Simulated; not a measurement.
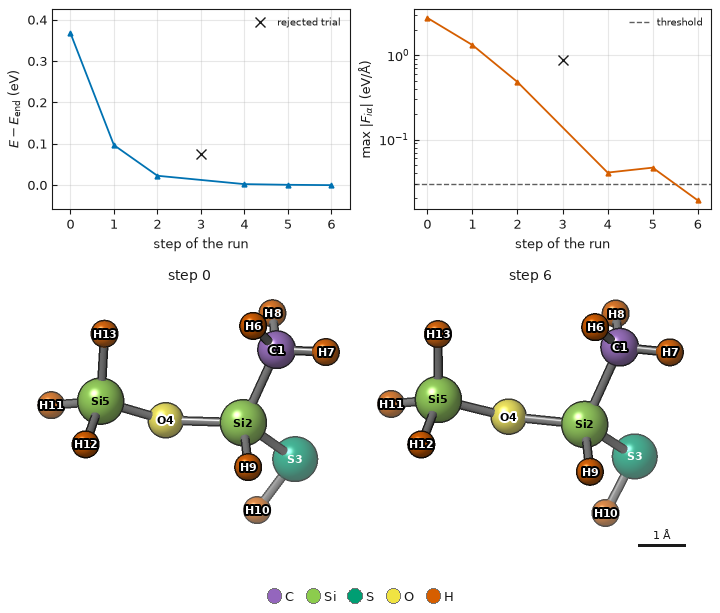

First and last geometry of a relaxation of CH8OSSi2 (coarse preliminary run), with the history of the run. Style: ball-and-stick. Shown from a free direction.

The start comes from a force field.

All numbers below come from RKS PBE-D4/def2-SVP. (force threshold 0.03 eV/Å; at most 200 steps)

Question: Did the run converge, and what did it change?

Answer: It converged. The energy falls by 0.368 eV in 5 accepted moves (6 points after the start). The largest force component goes from 2.8 to 0.019 eV/Å. The line search rejected the trial step at point 3 of the run, counted from 0. H10 moves most after the best rigid fit: 0.19 Å. By element the largest moves are H 0.19 Å, S 0.12 Å, O 0.10 Å, Si 0.08 Å, C 0.07 Å. Near-neighbour distances that change, for instance: C1–Si2 1.776 → 1.875 Å, O4–Si5 1.598 → 1.671 Å, Si2–H9 1.440 → 1.505 Å, Si5–H12 1.461 → 1.507 Å. Bond angles that change, for instance: Si2–O4–Si5 137.8° → 144.1°, H6–C1–H8 101.8° → 108.1°, C1–Si2–O4 115.2° → 110.8°. Cost: 14 s on 4 threads of Arm Neoverse V1 (shared host).
